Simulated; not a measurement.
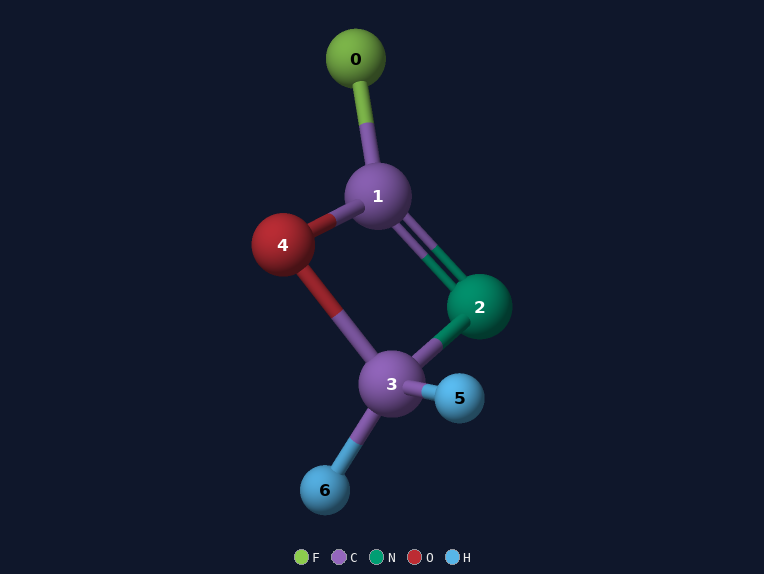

The structure as it stands in the input. Atoms are numbered from 0, in the order of the input.

The calculation was set up as follows.

```yaml
crystal:
  periodic: [false, false, false]
  atoms:
    - {symbol: F, position_ang: [-1.048516, -1.965566, 0.441606]}
    - {symbol: C, position_ang: [-0.514672, -0.825603, 0.153584]}
    - {symbol: N, position_ang: [-0.970220, 0.214189, -0.416460]}
    - {symbol: C, position_ang: [0.388609, 0.705660, -0.172684]}
    - {symbol: O, position_ang: [0.759361, -0.577432, 0.468200]}
    - {symbol: H, position_ang: [0.459786, 1.518107, 0.548555]}
    - {symbol: H, position_ang: [0.986951, 0.862646, -1.068600]}
basis:
  gaussian: {orbitals: def2-SVP}
hamiltonian: {xc: {name: BLYP}}
md: {timestep: 2 fs, n_steps: 20, ensemble: nve, temperature: 300, initial_velocities: maxwell_boltzmann, seed: 842}
```

It was started with:

```sh
dft run in.yaml --threads 2 --pin off --events-out ev --progress --plain --max-ram 4352MiB
```

Output (its end):

```
mean field -8350.48157098 eV, -306.8745375738 hartree, gradient 1.4e-5 eV, S^2 0.000000; 1 other end points of the search recorded, 0 dependent functions left out
the calculation of the forces begins
reference -8350.48179195 eV, -306.8745456944 hartree; 19, 19 occupied and 61, 61 virtual orbitals, 895 factors
md step    20: t =    40.00 fs  T =   145.9 K  F+E_penalty+E_count = -8350.48157098 eV  E_kin = 0.094278 eV  conserved = -8350.38729300 eV  (51 SCF iters)
Total energy: -8350.48179195 eV, -306.8745456944 hartree
Atom 0 at    -1.070319    -1.981827     0.434096 Å, force     0.230656    -0.293055    -0.219657 eV/Å
Atom 1 at    -0.496234    -0.849431     0.094483 Å, force    -0.288471    -0.335180     1.920181 eV/Å
Atom 2 at    -0.998523     0.225263    -0.377850 Å, force     0.179809     0.488969    -0.798301 eV/Å
Atom 3 at     0.397934     0.697082    -0.190806 Å, force     0.728878     1.425552    -0.701573 eV/Å
Atom 4 at     0.783316    -0.544054     0.514859 Å, force    -0.233724    -0.778831    -0.733988 eV/Å
Atom 5 at     0.601557     1.602844     0.447466 Å, force    -0.423087    -0.475195    -0.178300 eV/Å
Atom 6 at     0.938365     0.786879    -1.182897 Å, force    -0.194062    -0.032260     0.711637 eV/Å
Dipole moment:     0.304950     0.165121    -0.035474 e Å
```

Self-consistency was reached.

Run time: the calculation behind this (7 atoms in its input) took 27 s on 2 threads of Arm Neoverse V1. The host was shared, and the program was a development build.
